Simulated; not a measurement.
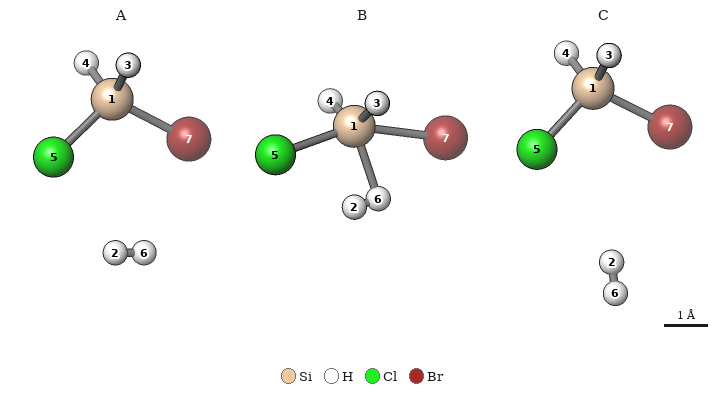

3 geometries from one relaxation of SiH$_{4}$BrCl (started from a transition state, displaced along its imaginary mode), in shuffled order. Style: ball-and-stick. Shown at a tilt.

The calculation used an electronic-structure code, RKS PBE0-D4/def2-TZVP. (force threshold 0.005 eV/Å; at most 200 steps)

Q: Order the frames from highest to lowest energy.

A: B, A, C. They are steps 0, 7, 40, at +200.3 kJ/mol, +7.26 kJ/mol relative to the last. H6 moves most after the best rigid fit: 2.24 Å. By element the largest moves are H 2.24 Å, Si 0.90 Å, Cl 0.55 Å, Br 0.50 Å. Some distances before and after: Si1–H6 1.830 → 4.898 Å, Si1–H2 1.915 → 4.152 Å, H6–Br7 2.255 → 4.173 Å, Si1–Br7 2.389 → 2.206 Å. Bond angles that change, for instance: Cl5–Si1–Br7 155.1° → 110.3°, H3–Si1–H4 134.3° → 112.7°, H3–Si1–Br7 93.2° → 108.4°. Over 36 accepted moves (40 points after the start) the energy falls by 200.3 kJ/mol. Largest force component: 4.1 eV/Å at the start, 0.003 eV/Å at the end. The line search rejected the trial steps at points 22, 24, 27, 35 of the run, counted from 0. The forces were under the threshold at step 14 (counted from 0), but the run went on from there. Cost: 69 s on 4 threads of Arm Neoverse V2, with other jobs on the host.
